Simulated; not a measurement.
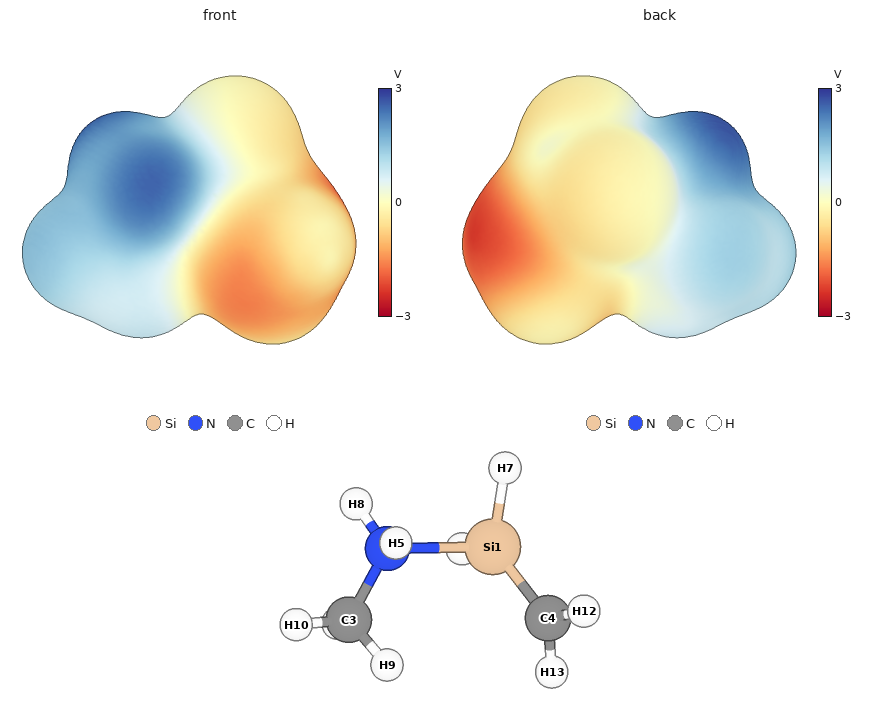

The picture shows: C₂H₉NSi. The electrostatic potential painted on the density surface at 0.002 e/bohr³, seen from the front and from behind; red is negative and blue positive. The bare structure is drawn below in the same view.

The product side of a reaction path; geometry: PBE0-D4/def2-TZVP.

All numbers below come from RKS PBE0-D4/def2-TZVPP.

The calculation's input:

```
crystal:
  periodic: [false, false, false]
  atoms:
    - {symbol: Si, position_ang: [-1.256003, 0.390973, -0.001581]}
    - {symbol: N, position_ang: [0.716852, 0.750330, 0.386415]}
    - {symbol: C, position_ang: [1.459095, -0.496784, 0.615980]}
    - {symbol: C, position_ang: [-1.485086, -0.617691, -1.367768]}
    - {symbol: H, position_ang: [1.058242, 1.207058, -0.455431]}
    - {symbol: H, position_ang: [-1.471393, -0.133207, 1.379218]}
    - {symbol: H, position_ang: [-1.553111, 1.851704, -0.077603]}
    - {symbol: H, position_ang: [0.839722, 1.401538, 1.158796]}
    - {symbol: H, position_ang: [1.222662, -1.173624, -0.206935]}
    - {symbol: H, position_ang: [2.535592, -0.328620, 0.671516]}
    - {symbol: H, position_ang: [1.110422, -0.945822, 1.545630]}
    - {symbol: H, position_ang: [-1.622685, -0.209695, -2.362313]}
    - {symbol: H, position_ang: [-1.554207, -1.696060, -1.286023]}
basis:
  gaussian: {orbitals: def2-TZVPP}
hamiltonian: {xc: pbe0, dispersion: d4}
output: {orbitals: {seedname: orbitals}}
```

Launched as:

```sh
dft run in.yaml --threads 4 --pin off --events-out ev --progress --plain --max-ram 9574MiB
```

Q: Describe the electrostatic potential map.

A: The most negative region (about −2.2 V, or −51 kcal/mol for a unit charge) lies over the π face of C4, the most positive (about +2.7 V, or +62 kcal/mol for a unit charge) over H8.

A run of the PBE0-D4/def2-TZVPP calculation behind this (13 atoms in its input) took 2.8 s of wall time on 4 threads of Arm Neoverse V2. The host was shared, and the program was a development build.
